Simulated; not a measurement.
# ZnB4: a trial structure relaxed, part 2 of 3

The task: take a trial cell of ZnB4 to zero force and stress.

DFT PBE, scalar-relativistic, plane waves, PAW.

## Step 3: A loose first relaxation

Input file input.yaml:

```yaml
crystal:
  lattice:
    - [-1.65434208, 1.65434208, 4.38363412]
    - [1.65434208, -1.65434208, 4.38363412]
    - [1.65434208, 1.65434208, -4.38363412]
  atoms:
    - { symbol: Zn, position: [0.0, 0.0, 0.0] }
    - { symbol: B, position: [0.38100001, 0.38100001, 0.0] }
    - { symbol: B, position: [0.61899999, 0.61899999, 0.0] }
    - { symbol: B, position: [0.75, 0.25, 0.5] }
    - { symbol: B, position: [0.25, 0.75, 0.5] }
basis:
  ecutwfc: 420
kpoints:
  mp_grid: { grid: [8, 8, 8] }
hamiltonian:
  xc: pbe
scf:
  occupations: { method: gaussian, width: 0.1 }
  lower_state_search: "off"
output:
  forces: true
  stress: true
  eigenvalues: true
relax:
  adjacent_minimum: "off"
  f_tol: 0.04
  max_steps: 70
  cell: { stress_tol: 0.4 }
```

Run with:

```
> dft run input.yaml --threads 1 --pin off --max-ram 2560MiB --backend cpu --events-out ev --progress --plain --runs-dir out
```

Standard output:

```text
Warning: RAYON_NUM_THREADS=1 ignored (pool sized by the plan → 1); use --threads N
basis.fft_grid_basis auto: the FFT boxes are laid along the combinations [[1, 0, 1], [0, 1, 1], [0, 0, 1]] of the cell's own vectors, 3.309, 3.309 and 4.969 Å long. The dense box has 24×24×36 points. Along the cell's own vectors, as sized, it would have 36×36×36, 2.25 times as many. Of the 16 symmetry operations that the crystal satisfies within crystal.symmetry.tolerance (time reversal apart; of a slab, those that keep its plane) the dense box along the cell's own vectors carries 16, and the one as laid loses 12 of those. basis.fft_grid_basis: typed keeps the cell's own vectors: state it where this run's energies or levels are differenced outside the engine with another run's, or held beside a run that keeps those vectors.
Engine: dft, aarch64-unknown-linux-gnu
Pseudopotentials: kind: paw
Pseudopotential: Zn, paw, valence charge 12, recommended cutoff 420 eV (normal), Zn.paw
Pseudopotential: B, paw, valence charge 3, recommended cutoff 420 eV (normal), B.paw
Functional definition: PBE
  parameter kappa = 0.804
  parameter beta = 0.06672455060314922
  exchange = pbe_x(kappa = kappa, mu = beta*pi^2/3)
  correlation = pbe_c(beta = beta)
Crystal: 5 atoms, lattice volume = 47.989 Å³
Basis set: ecut = 420 eV, 971 PW (Γ), FFT grids on a1+a3, a2+a3, a3, exchange–correlation on 48×48×72 points (8 copies of the dense FFT grid, shifted against one another)
Bands: 17, of which v1, the nominal top of the filled ones, is band 12 counted from 1 (11 counted from 0)
Symmetry: 16 space group operations
Space group: I4/mmm (ITA 139), of the structure as read, at distance tolerance 3.6e-5 Å
k-points: 59 of 512
Non-local potential: Zn, projectors of the file, l = 0: 2, l = 1: 2, l = 2: 3, l = 3: 1
Non-local potential: B, projectors of the file, l = 0: 2, l = 1: 2, l = 2: 1
PAW form: soft (Blöchl's): semilocal exchange-correlation on the pseudo side does not see the compensation charge
PAW one-centre angular grid: Zn, 590 points (default); XC on 64 Gauss nodes
PAW one-centre angular grid: B, 110 points (default); XC on 64 Gauss nodes
Initial density: superposition of atomic densities (neutral atoms: chi_scale 0, normalization atom), corrected by the library's trained network
Initial wavefunctions: pseudopotential atomic-orbital guess
Functional: x = pbe(κ = 0.804, μ = 0.2195149727645171), c = pbe(β = 0.06672455060314922)
SCF iter   1: F=—  HF=-3938.686341 eV  |F-HF|=—  |Δ(HF+E_count)|=         —  Δρ=4.29e-3  dr2=1.51e-2  ethr=1.77e-3  ⟨swp⟩=5.1  Hψ=4621  notcnv=0
preconditioner: auto → Kerker (q_TF=auto, 2.431 Å⁻¹)  [metal: Δε(μ)=0.058 eV  Ē_g=10.018 eV  σ=0.100 eV  W_gap=0.31  n_scr=10 (ndim 8)  ℏωp=26.3 eV  f_vac=0.000  D(μ)=1.59/eV (n_scr^D=10)]
SCF iter   2: F=—  HF=-3938.684903 eV  |F-HF|=—  |Δ(HF+E_count)|=   1.44e-3  Δρ=2.48e-3  dr2=4.53e-3  ethr=6.29e-5  ⟨swp⟩=1.0  Hψ=1475  notcnv=0
SCF iter   3: F=—  HF=-3938.684288 eV  |F-HF|=—  |Δ(HF+E_count)|=   6.15e-4  Δρ=9.90e-4  dr2=3.99e-4  ethr=1.89e-5  ⟨swp⟩=2.1  Hψ=1536  notcnv=0
SCF iter   4: F=—  HF=-3938.684080 eV  |F-HF|=—  |Δ(HF+E_count)|=   2.08e-4  Δρ=3.05e-4  dr2=3.40e-5  ethr=1.66e-6  ⟨swp⟩=2.1  Hψ=1554  notcnv=0
SCF iter   5: F=—  HF=-3938.684081 eV  |F-HF|=—  |Δ(HF+E_count)|=   5.36e-7  Δρ=9.77e-5  dr2=5.37e-6  ethr=1.42e-7  ⟨swp⟩=2.1  Hψ=1397  notcnv=0
SCF iter   6: F=—  HF=-3938.684081 eV  |F-HF|=—  |Δ(HF+E_count)|=   2.12e-7  Δρ=1.95e-5  dr2=2.52e-7  ethr=2.24e-8  ⟨swp⟩=2.4  Hψ=1617  notcnv=0
SCF iter   7: F=-3938.684081 eV  HF=-3938.684081 eV  |F-HF|=2.57e-9  |Δ(HF+E_count)|=   3.52e-8  Δρ=6.34e-6  dr2=1.35e-8  ethr=4.17e-10  ⟨swp⟩=6.2  Hψ=3829  notcnv=0
SCF 1 converged in 7 iterations: F = -3938.684081 eV  dr2 = 1.35e-8
relax step   1: F+E_penalty+E_count = -3938.68408053 eV  Δ(F+E_penalty+E_count) = +0.000e0 eV  max|allowed force component| = 3.838e-1 eV/Å  Δτ_max = 0.0000 Å  P = -32.739 GPa  Ω = 47.989 Å³  (7 SCF iters, dr2 threshold 1.00e-7 eV, accepted)
Crystal: 5 atoms, lattice volume = 41.996 Å³
Basis set: ecut = 420 eV, 793 PW (Γ), FFT grids on a1+a3, a2+a3, a3, exchange–correlation on 48×48×72 points (8 copies of the dense FFT grid, shifted against one another)
Initial density: handed on by an earlier stage of this run
Initial wavefunctions: those handed on with the density
iter 1 solved again at ethr=8.20e-4 eV; its pass at ethr=3.10e-3 eV (dr2=1.97e-1 eV) is discarded
SCF iter   1: F=—  HF=-3939.773356 eV  |F-HF|=—  |Δ(HF+E_count)|=         —  Δρ=1.63e-2  dr2=1.98e-1  ethr=8.20e-4  ⟨swp⟩=1.0  Hψ=6521  notcnv=0
preconditioner: auto → Kerker (q_TF=auto, 2.485 Å⁻¹)  [metal: Δε(μ)=0.020 eV  Ē_g=10.689 eV  σ=0.100 eV  W_gap=0.11  n_scr=10 (ndim 8)  ℏωp=28.1 eV  f_vac=0.000  D(μ)=0.45/eV (n_scr^D=0)]
SCF iter   2: F=—  HF=-3939.724702 eV  |F-HF|=—  |Δ(HF+E_count)|=   4.87e-2  Δρ=8.95e-3  dr2=6.09e-2  ethr=8.20e-4  ⟨swp⟩=3.0  Hψ=1815  notcnv=0
SCF iter   3: F=—  HF=-3939.708752 eV  |F-HF|=—  |Δ(HF+E_count)|=   1.59e-2  Δρ=6.53e-3  dr2=1.73e-2  ethr=2.54e-4  ⟨swp⟩=2.0  Hψ=2262  notcnv=0  defer=26
SCF iter   4: F=—  HF=-3939.699834 eV  |F-HF|=—  |Δ(HF+E_count)|=   8.92e-3  Δρ=1.16e-3  dr2=4.73e-4  ethr=7.22e-5  ⟨swp⟩=2.0  Hψ=1758  notcnv=0  defer=26
SCF iter   5: F=—  HF=-3939.699921 eV  |F-HF|=—  |Δ(HF+E_count)|=   8.67e-5  Δρ=3.58e-4  dr2=3.12e-5  ethr=1.97e-6  ⟨swp⟩=2.3  Hψ=2007  notcnv=0  defer=36
SCF iter   6: F=—  HF=-3939.699918 eV  |F-HF|=—  |Δ(HF+E_count)|=   3.48e-6  Δρ=5.00e-5  dr2=1.16e-6  ethr=1.30e-7  ⟨swp⟩=2.5  Hψ=1660  notcnv=0  defer=36
SCF iter   7: F=-3939.699918 eV  HF=-3939.699918 eV  |F-HF|=6.01e-8  |Δ(HF+E_count)|=   8.31e-7  Δρ=2.15e-5  dr2=9.72e-8  ethr=2.08e-9  ⟨swp⟩=7.6  Hψ=4885  notcnv=0
SCF 2 converged in 7 iterations: F = -3939.699918 eV  dr2 = 9.72e-8
relax step   2: F+E_penalty+E_count = -3939.69991846 eV  Δ(F+E_penalty+E_count) = -1.016e0 eV  max|allowed force component| = 1.669e-1 eV/Å  Δτ_max = 0.0098 Å  P = -19.359 GPa  Ω = 41.996 Å³  energy of the carried Pulay correction = +9.449e-3 eV  (7 SCF iters, dr2 threshold 5.00e-7 eV, accepted)
Crystal: 5 atoms, lattice volume = 36.070 Å³
Basis set: ecut = 420 eV, 729 PW (Γ), FFT grids on a1+a3, a2+a3, a3, exchange–correlation on 48×48×72 points (8 copies of the dense FFT grid, shifted against one another)
iter 1 solved again at ethr=1.17e-3 eV; its pass at ethr=3.10e-3 eV (dr2=2.80e-1 eV) is discarded
SCF iter   1: F=—  HF=-3940.042971 eV  |F-HF|=—  |Δ(HF+E_count)|=         —  Δρ=2.21e-2  dr2=2.81e-1  ethr=1.17e-3  ⟨swp⟩=1.0  Hψ=6653  notcnv=0
preconditioner: auto → none  [insulator: Δε(μ)=0.167 eV  Ē_g=11.798 eV  σ=0.100 eV  W_gap=0.69  n_scr=10 (ndim 8)  ℏωp=30.3 eV  f_vac=0.000  D(μ)=0.21/eV (n_scr^D=0)  ε∞_Penn≈7.6]
SCF iter   2: F=—  HF=-3939.956709 eV  |F-HF|=—  |Δ(HF+E_count)|=   8.63e-2  Δρ=1.23e-2  dr2=3.79e-2  ethr=1.17e-3  ⟨swp⟩=2.6  Hψ=1957  notcnv=0
SCF iter   3: F=—  HF=-3939.939963 eV  |F-HF|=—  |Δ(HF+E_count)|=   1.67e-2  Δρ=4.13e-3  dr2=5.69e-3  ethr=1.58e-4  ⟨swp⟩=2.0  Hψ=2296  notcnv=0  defer=43
SCF iter   4: F=—  HF=-3939.938008 eV  |F-HF|=—  |Δ(HF+E_count)|=   1.95e-3  Δρ=1.39e-3  dr2=5.20e-4  ethr=2.37e-5  ⟨swp⟩=2.5  Hψ=1554  notcnv=0  defer=43
SCF iter   5: F=—  HF=-3939.937867 eV  |F-HF|=—  |Δ(HF+E_count)|=   1.41e-4  Δρ=3.15e-4  dr2=5.51e-5  ethr=2.16e-6  ⟨swp⟩=2.1  Hψ=1471  notcnv=0  defer=43
SCF iter   6: F=—  HF=-3939.937857 eV  |F-HF|=—  |Δ(HF+E_count)|=   9.67e-6  Δρ=4.52e-5  dr2=4.65e-7  ethr=2.08e-9  ⟨swp⟩=7.0  Hψ=5853  notcnv=0
SCF iter   7: F=-3939.937857 eV  HF=-3939.937857 eV  |F-HF|=2.24e-9  |Δ(HF+E_count)|=   6.61e-8  Δρ=7.60e-6  dr2=9.93e-9  ethr=1.94e-9  ⟨swp⟩=4.9  Hψ=4256  notcnv=0
SCF 3 converged in 7 iterations: F = -3939.937857 eV  dr2 = 9.93e-9
relax step   3: F+E_penalty+E_count = -3939.93785711 eV  Δ(F+E_penalty+E_count) = -2.379e-1 eV  max|allowed force component| = 1.563e-1 eV/Å  Δτ_max = 0.0163 Å  P = +10.694 GPa  Ω = 36.070 Å³  energy of the carried Pulay correction = +2.012e-2 eV  (7 SCF iters, dr2 threshold 5.00e-7 eV, accepted)
Crystal: 5 atoms, lattice volume = 37.757 Å³
Basis set: ecut = 420 eV, 737 PW (Γ), FFT grids on a1+a3, a2+a3, a3, exchange–correlation on 48×48×72 points (8 copies of the dense FFT grid, shifted against one another)
iter 1 solved again at ethr=1.18e-4 eV; its pass at ethr=3.10e-3 eV (dr2=2.82e-2 eV) is discarded
SCF iter   1: F=—  HF=-3939.998918 eV  |F-HF|=—  |Δ(HF+E_count)|=         —  Δρ=7.03e-3  dr2=2.85e-2  ethr=1.18e-4  ⟨swp⟩=1.0  Hψ=6645  notcnv=0
preconditioner: auto → Kerker (q_TF=auto, 2.530 Å⁻¹)  [metal: Δε(μ)=0.074 eV  Ē_g=11.785 eV  σ=0.100 eV  W_gap=0.40  n_scr=10 (ndim 8)  ℏωp=29.6 eV  f_vac=0.000  D(μ)=0.54/eV (n_scr^D=2)]
SCF iter   2: F=—  HF=-3939.991972 eV  |F-HF|=—  |Δ(HF+E_count)|=   6.95e-3  Δρ=3.55e-3  dr2=7.89e-3  ethr=1.18e-4  ⟨swp⟩=2.5  Hψ=1605  notcnv=0
SCF iter   3: F=—  HF=-3939.989615 eV  |F-HF|=—  |Δ(HF+E_count)|=   2.36e-3  Δρ=2.51e-3  dr2=2.67e-3  ethr=3.29e-5  ⟨swp⟩=2.1  Hψ=1612  notcnv=0
SCF iter   4: F=—  HF=-3939.988393 eV  |F-HF|=—  |Δ(HF+E_count)|=   1.22e-3  Δρ=5.86e-4  dr2=9.21e-5  ethr=1.11e-5  ⟨swp⟩=2.0  Hψ=1582  notcnv=0
SCF iter   5: F=—  HF=-3939.988427 eV  |F-HF|=—  |Δ(HF+E_count)|=   3.41e-5  Δρ=1.51e-4  dr2=4.60e-6  ethr=3.84e-7  ⟨swp⟩=2.2  Hψ=1957  notcnv=0
SCF iter   6: F=-3939.988426 eV  HF=-3939.988426 eV  |F-HF|=1.31e-7  |Δ(HF+E_count)|=   1.38e-6  Δρ=2.03e-5  dr2=5.73e-8  ethr=2.08e-9  ⟨swp⟩=5.0  Hψ=5223  notcnv=0
SCF 4 converged in 6 iterations: F = -3939.988426 eV  dr2 = 5.73e-8
relax step   4: F+E_penalty+E_count = -3939.98842623 eV  Δ(F+E_penalty+E_count) = -5.057e-2 eV  max|allowed force component| = 8.676e-2 eV/Å  Δτ_max = 0.0132 Å  P = -0.127 GPa  Ω = 37.757 Å³  energy of the carried Pulay correction = +1.693e-2 eV  (6 SCF iters, dr2 threshold 5.00e-7 eV, accepted)
Crystal: 5 atoms, lattice volume = 37.784 Å³
iter 1 solved again at ethr=8.87e-7 eV; its pass at ethr=3.10e-3 eV (dr2=2.13e-4 eV) is discarded
SCF iter   1: F=—  HF=-3939.989117 eV  |F-HF|=—  |Δ(HF+E_count)|=         —  Δρ=8.06e-4  dr2=2.29e-4  ethr=8.87e-7  ⟨swp⟩=2.1  Hψ=6039  notcnv=0
preconditioner: auto → Kerker (q_TF=auto, 2.530 Å⁻¹)  [metal: Δε(μ)=0.099 eV  Ē_g=11.702 eV  σ=0.100 eV  W_gap=0.48  n_scr=10 (ndim 8)  ℏωp=29.6 eV  f_vac=0.000  D(μ)=0.49/eV (n_scr^D=0)]
SCF iter   2: F=—  HF=-3939.989081 eV  |F-HF|=—  |Δ(HF+E_count)|=   3.63e-5  Δρ=4.77e-4  dr2=8.57e-5  ethr=8.87e-7  ⟨swp⟩=1.0  Hψ=1003  notcnv=0
SCF iter   3: F=—  HF=-3939.989055 eV  |F-HF|=—  |Δ(HF+E_count)|=   2.58e-5  Δρ=4.83e-5  dr2=1.42e-6  ethr=3.57e-7  ⟨swp⟩=2.5  Hψ=1653  notcnv=0
SCF iter   4: F=—  HF=-3939.989055 eV  |F-HF|=—  |Δ(HF+E_count)|=   1.10e-7  Δρ=5.03e-5  dr2=4.18e-7  ethr=2.08e-9  ⟨swp⟩=6.1  Hψ=4890  notcnv=0
SCF iter   5: F=-3939.989055 eV  HF=-3939.989055 eV  |F-HF|=1.19e-9  |Δ(HF+E_count)|=   3.00e-7  Δρ=1.11e-5  dr2=2.29e-8  ethr=1.74e-9  ⟨swp⟩=5.0  Hψ=4359  notcnv=0
SCF 5 converged in 5 iterations: F = -3939.989055 eV  dr2 = 2.29e-8
relax step   5: F+E_penalty+E_count = -3939.98905457 eV  Δ(F+E_penalty+E_count) = -6.283e-4 eV  max|allowed force component| = 6.574e-2 eV/Å  Δτ_max = 0.0036 Å  P = -0.444 GPa  Ω = 37.784 Å³  energy of the carried Pulay correction = +1.688e-2 eV  (5 SCF iters, dr2 threshold 5.00e-7 eV, accepted)
Crystal: 5 atoms, lattice volume = 37.723 Å³
iter 1 solved again at ethr=4.44e-7 eV; its pass at ethr=3.10e-3 eV (dr2=1.06e-4 eV) is discarded
SCF iter   1: F=—  HF=-3939.989979 eV  |F-HF|=—  |Δ(HF+E_count)|=         —  Δρ=4.66e-4  dr2=1.14e-4  ethr=4.44e-7  ⟨swp⟩=2.2  Hψ=5817  notcnv=0
preconditioner: auto → none  [insulator: Δε(μ)=0.108 eV  Ē_g=11.702 eV  σ=0.100 eV  W_gap=0.52  n_scr=10 (ndim 8)  ℏωp=29.6 eV  f_vac=0.000  D(μ)=0.45/eV (n_scr^D=0)  ε∞_Penn≈7.4]
SCF iter   2: F=—  HF=-3939.989948 eV  |F-HF|=—  |Δ(HF+E_count)|=   3.12e-5  Δρ=2.36e-4  dr2=1.28e-5  ethr=4.44e-7  ⟨swp⟩=2.2  Hψ=1623  notcnv=0
SCF iter   3: F=—  HF=-3939.989945 eV  |F-HF|=—  |Δ(HF+E_count)|=   2.77e-6  Δρ=1.09e-4  dr2=3.39e-6  ethr=5.33e-8  ⟨swp⟩=2.0  Hψ=1611  notcnv=0
SCF iter   4: F=-3939.989944 eV  HF=-3939.989944 eV  |F-HF|=6.41e-9  |Δ(HF+E_count)|=   1.31e-6  Δρ=3.78e-5  dr2=2.10e-7  ethr=2.08e-9  ⟨swp⟩=3.6  Hψ=4607  notcnv=0
SCF 6 converged in 4 iterations: F = -3939.989944 eV  dr2 = 2.10e-7
relax step   6: F+E_penalty+E_count = -3939.98994401 eV  Δ(F+E_penalty+E_count) = -8.894e-4 eV  max|allowed force component| = 8.792e-4 eV/Å  Δτ_max = 0.0014 Å  P = -0.021 GPa  Ω = 37.723 Å³  energy of the carried Pulay correction = +1.700e-2 eV  (4 SCF iters, dr2 threshold 5.00e-7 eV, accepted)
Basis set: ecut = 420 eV, 737 PW (Γ), FFT grids on a1+a3, a2+a3, a3, exchange–correlation on 48×48×64 points (8 copies of the dense FFT grid, shifted against one another)
Initial wavefunctions: pseudopotential atomic-orbital guess (no wavefunctions were taken with the density)
iter 1 solved again at ethr=1.68e-7 eV; its pass at ethr=3.10e-3 eV (dr2=4.03e-5 eV) is discarded
SCF iter   1: F=—  HF=-3939.981034 eV  |F-HF|=—  |Δ(HF+E_count)|=         —  Δρ=5.25e-4  dr2=2.00e-5  ethr=1.68e-7  ⟨swp⟩=3.0  Hψ=7349  notcnv=0
preconditioner: auto → none  [insulator: Δε(μ)=0.107 eV  Ē_g=11.707 eV  σ=0.100 eV  W_gap=0.51  n_scr=10 (ndim 8)  ℏωp=29.6 eV  f_vac=0.000  D(μ)=0.46/eV (n_scr^D=0)  ε∞_Penn≈7.4]
SCF iter   2: F=—  HF=-3939.981058 eV  |F-HF|=—  |Δ(HF+E_count)|=   2.42e-5  Δρ=5.01e-4  dr2=3.96e-5  ethr=8.32e-8  ⟨swp⟩=2.0  Hψ=1625  notcnv=0
SCF iter   3: F=—  HF=-3939.981074 eV  |F-HF|=—  |Δ(HF+E_count)|=   1.56e-5  Δρ=1.51e-4  dr2=7.45e-6  ethr=8.32e-8  ⟨swp⟩=2.0  Hψ=1618  notcnv=0
SCF iter   4: F=—  HF=-3939.981069 eV  |F-HF|=—  |Δ(HF+E_count)|=   4.50e-6  Δρ=2.81e-5  dr2=2.63e-7  ethr=3.10e-8  ⟨swp⟩=2.0  Hψ=1616  notcnv=0
SCF iter   5: F=—  HF=-3939.981070 eV  |F-HF|=—  |Δ(HF+E_count)|=   3.09e-7  Δρ=1.09e-5  dr2=1.75e-8  ethr=1.10e-9  ⟨swp⟩=2.1  Hψ=1514  notcnv=0
SCF iter   6: F=-3939.981070 eV  HF=-3939.981070 eV  |F-HF|=1.72e-9  |Δ(HF+E_count)|=   1.25e-8  Δρ=3.39e-6  dr2=1.31e-9  ethr=1.33e-11  ⟨swp⟩=4.0  Hψ=3358  notcnv=0
SCF 7 converged in 6 iterations: F = -3939.981070 eV  dr2 = 1.31e-9
relax step   7: F+E_penalty+E_count = -3939.98106961 eV  Δ(F+E_penalty+E_count) = +8.874e-3 eV  max|allowed force component| = 1.154e-4 eV/Å  Δτ_max = 0.0000 Å  P = -0.265 GPa  Ω = 37.723 Å³  stress off target by 2.70e-1 GPa  SCF on the basis re-selected at this cell (its energy is not comparable with the rows above)  (6 SCF iters)
basis re-selected at this cell: Δ(F+E_penalty+E_count) = +8.874e-3 eV, ΔP = -0.244 GPa vs the last step (what re-selecting the basis moved, of the pressure what is left beyond the Pulay correction that the steps carried, after the strain that the cell walked since its last selection, with what the two solves' SCF thresholds leave and, on support functions, any second-order correction that the steps lacked; it is no measure of the basis error at this ecutwfc). The dense FFT grid was sized anew with the basis: this SCF ran on 24×24×32 points, the steps before it on 24×24×36, so part of this shift can come from that change (see relax.cell in the input reference). This SCF's stress stands 2.70e-1 GPa from its target on what of the cell is left free (relax.cell.stress_tol is 4.00e-1 GPa) and its largest allowed force component is 1.15e-4 eV/Å (relax.f_tol is 4.00e-2 eV/Å): within both
SCF converged after 6 iterations
Free energy (F): -3939.981070 eV
Harris-Foulkes:  -3939.981070 eV  (|F-HF|=1.72e-9)
Internal energy: -3939.978786 eV  (E = F + TS)
E sigma→0 (E₀):  -3939.979928 eV
Entropy (-TS):   -0.002284 eV (-0.457 meV/atom)
Fermi energy:    13.397700 eV
--- Per-component energies (eV) ---
  E_band       = 140.585963
  E_kinetic    = 327.930732
  E_local      = -1668.069419  (includes V_loc(G=0)·N_el)
  E_nonlocal   = 659.195288
  E_hartree    = 717.974089
  E_xc         = -266.848664
  E_vxc        = -206.308984  (∫ρ·V_xc dr)
  E_paw        = -2142.506999  (= ΣΔE_a)
  E_vpaw       = -408.109327  (= ΣTr[D̂ρ^β])
  E_aug_tail   = -0.000360  (compensation charges beyond the density's cutoff)
  E_ewald      = -1567.653452
  E_smearing   = -0.002284  (= −TS)
  E_closure    = 0.000000  (closes the sum)
  Σ components = -3939.981070   (vs F -3939.981070, Δ=0.00e0)
--- Forces (eV/Å), atoms counted from 1 ---
  atom   1  Zn     0.00000000     0.00000000     0.00000000
  atom   2  B      0.00000000     0.00000000     0.00011542
  atom   3  B      0.00000000     0.00000000    -0.00011542
  atom   4  B      0.00000000     0.00000000     0.00000000
  atom   5  B      0.00000000     0.00000000     0.00000000
  max |Σ_I F_I| component: 3.47e-18 eV/Å
--- Stress (GPa, compression-positive) ---
       -0.270084      -0.000000      -0.000000
       -0.000000      -0.270084      -0.000000
        0.000000       0.000000      -0.254082
  P = ⅓ Tr σ = -0.2648 GPa (-2.648 kbar)
--- Band table (eV; the first three rows and the last of 59) ---
  k-point 0: bands = ["-3.1674", "3.6801", "4.5660", "4.9063", "5.0198", "5.0198", "5.5160", "7.0040", "8.9908", "8.9908", "12.4102", "12.4102", "14.1194", "14.4421", "15.5476", "17.9759", "20.5285"]
  k-point 1: bands = ["-2.7546", "3.9592", "4.2615", "4.8199", "4.9351", "5.3681", "5.7407", "7.0604", "7.7015", "8.3485", "10.7486", "11.4586", "15.5717", "16.4442", "17.2582", "17.4783", "20.1798"]
  k-point 2: bands = ["-1.5335", "4.0138", "4.2782", "4.3870", "5.0555", "5.0861", "5.9244", "7.1904", "7.4639", "7.5672", "8.6563", "9.9211", "13.4400", "18.6288", "19.0908", "20.0203", "21.5170"]
  k-point 58: bands = ["-2.0206", "-0.0457", "4.8952", "5.0891", "5.3210", "5.3210", "5.5188", "7.6257", "7.6257", "11.2379", "13.8680", "14.9410", "15.8601", "15.8601", "16.2019", "16.9601", "18.4352"]
--- Relaxed structure (6 steps of the walk, 6 accepted, 1 SCFs on fresh bases) ---
  F+E_penalty+E_count = -3939.98106961 eV   max|allowed force component| = 1.154e-4 eV/Å   (the final SCF, on the basis selected at the relaxed cell)
  cell:  # Å, volume = 37.7227 Å³
    - [-1.5308289779899928, 1.5308289779899928, 4.024289168100299]
    - [1.5308289779899928, -1.5308289779899928, 4.024289168100299]
    - [1.5308289779899928, 1.5308289779899928, -4.024289168100299]
  atoms:
    - { symbol: Zn, position: [3.957272501512535e-20, 3.957272501512598e-20, 8.85312387989146e-34] }
    - { symbol: B, position: [0.382734449551565, 0.382734449551565, -6.899940236451266e-34] }
    - { symbol: B, position: [0.6172655504484349, 0.6172655504484349, -1.0517421937723111e-33] }
    - { symbol: B, position: [0.7499999999999999, 0.25000000000000006, 0.49999999999999994] }
    - { symbol: B, position: [0.25000000000000006, 0.7499999999999999, 0.49999999999999994] }
```

Wall time 19 s (1 thread of Arm Neoverse V2, shared host); peak memory 0.35 GiB.

Relaxation path:

```csv
step,energy from step 1 (eV/cell),largest force component (eV/Å),pressure (GPa),volume (Å³)
1,0.0000,0.3838,-32.74,47.99
2,-1.0158,0.1669,-19.36,42.00
3,-1.2538,0.1563,10.69,36.07
4,-1.3043,0.0868,-0.13,37.76
5,-1.3050,0.0657,-0.44,37.78
6,-1.3059,0.0009,-0.02,37.72
7,-1.2970,0.0001,-0.26,37.72
```

Step 1 is the start. Step 7 repeats the geometry before it on a plane-wave basis chosen anew for that cell, so its energy need not be comparable with the rows above.

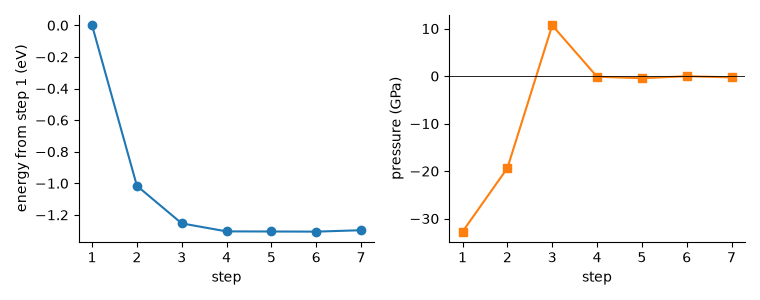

Energy and pressure along the relaxation.

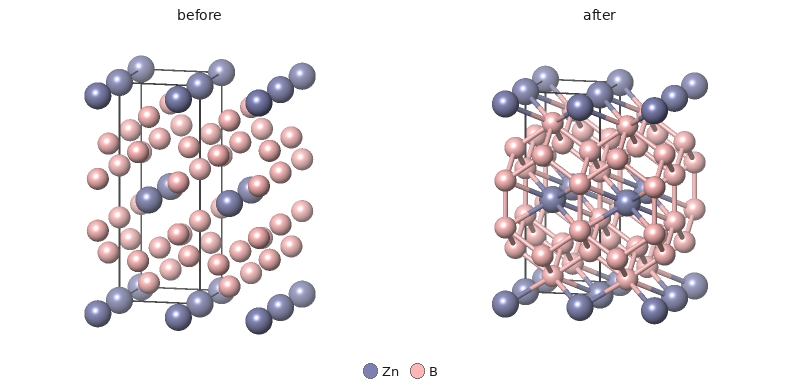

The structure before (left) and after (right) the relaxation, drawn at the same scale.

Lengths and angles in the start's conventional setting:

|  | before | after | change |
| --- | --- | --- | --- |
| a (Å) | 3.309 | 3.062 | -7.5 % |
| b (Å) | 3.309 | 3.062 | -7.5 % |
| c (Å) | 8.767 | 8.049 | -8.2 % |
| volume (Å³/atom) | 9.60 | 7.54 | -21.4 % |
| shortest distance (Å) | 2.014 | 1.867 | -7.3 % |
| space group (0.01 Å) | I4/mmm | I4/mmm | same |

The run keeps the 16 symmetry operations of the start, so it could not have lowered the symmetry.

[end of part 2 of 3]
